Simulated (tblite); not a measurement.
# Relaxed scan of C₅H₁₃NSi₂

The run: relaxed scan of C₅H₁₃NSi₂, SMILES C=CC[Si@@H]1C[C@@H]1N[SiH3]. Method and program: GFN2-xTB relaxed scan under a harmonic restraint, gas phase (tblite 0.8.0).

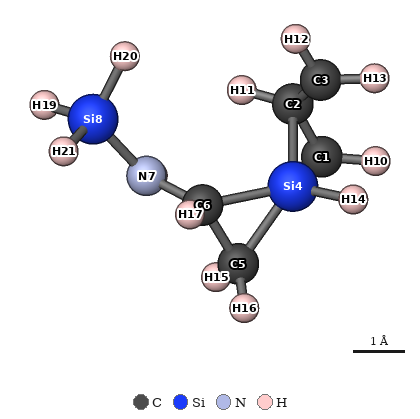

**Figure 1.** The input geometry (ball-and-stick view, seen at a tilt; atoms are numbered from 1 in the order of the input).

Key numbers:

- outcome: converged
- hardware: 1 CPU thread, shared host
- wall time: 2.8 s
- peak memory: 0.19 GiB

Input file:
```
{"job": {"xc": "GFN2-xTB", "basis": "xTB", "coordinate": [["d", [3, 2], 1], ["d", [3, 0], -1]], "kind": "drive"}, "charge": 0, "multiplicity": 1}
C     -2.444631    -0.215614     0.137194
C     -1.463122    -1.128003     0.546284
C     -0.980309    -1.160218     1.862752
Si    -0.647715     0.774729     0.867993
C     -0.175135     1.957034    -0.561793
C      0.903251     0.902813    -0.209435
N      1.253198    -0.036791    -1.229087
Si     2.579054    -1.115733    -1.129399
H     -2.724540    -0.172574    -0.900318
H     -3.219310     0.060433     0.830678
H     -0.891562    -1.645221    -0.213422
H     -0.234069    -1.901045     2.102945
H     -1.686421    -0.972789     2.658058
H     -0.979958     1.446648     2.104316
H     -0.552120     1.871374    -1.574741
H      0.121702     2.978292    -0.361236
H      1.802070     1.310445     0.237214
H      0.457068    -0.287764    -1.794908
H      2.535687    -1.848518    -2.393307
H      2.515226    -2.072038    -0.009997
H      3.785082    -0.304925    -0.970129
```

The first line tells a small driver script what to run in tblite; the rest is the geometry in Å.

Launched with:
```bash
OMP_NUM_THREADS=1 python <driver script> task.json out
```

The program's output:
```
point  coordinate     E/eV
  0      0.244     -641.90973
  1      0.428     -642.25283
  2      0.574     -642.53854
  3      0.717     -642.79370
  4      0.848     -642.97722
  5      0.980     -643.12259
  6      1.114     -643.19605
  7      1.251     -643.22209
```

Hardware used: one thread of Arm Neoverse V2. The machine was shared with other jobs.
